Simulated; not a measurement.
# Rings in amorphous SiGe

Amorphous SiGe at 3.79 g/cm³. 72 atoms were melted at 3500 K with Tersoff's potential (1989) and cooled to 300 K at 20 K/ps, then annealed at 800 K for 20 ps. After that cell and atoms were relaxed with PBE.

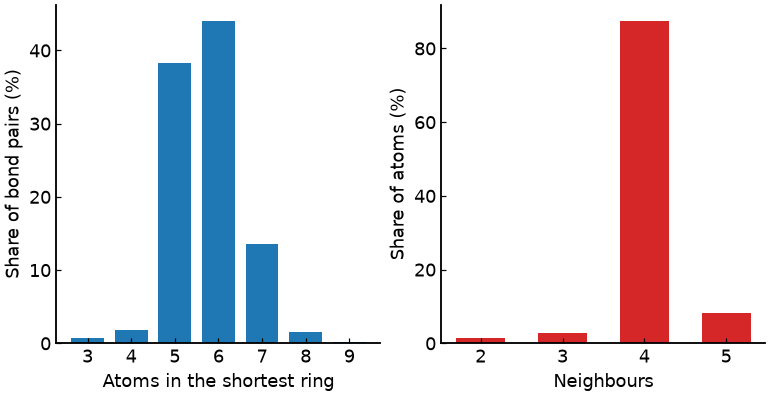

For every two bonds that meet at an atom, the left panel takes the smallest closed loop of bonds that runs through both. In crystalline silicon, germanium and diamond this is always a ring of six. Here 44 % of the pairs close in six atoms, 38 % in five and 13 % in seven. 88 % of the atoms have four neighbours, 8 % five, 3 % three and 1 % two. Odd rings can't occur in a diamond lattice, so they measure how far the network is from a crystal.

Unless a measurement is named, the values are calculated.

Run time: 4.9 min on 4 threads of Arm Neoverse V1, shared host (cell relaxation, PBE, SiGe, 72 atoms, k-mesh 1×1×1, cutoff 420 eV).
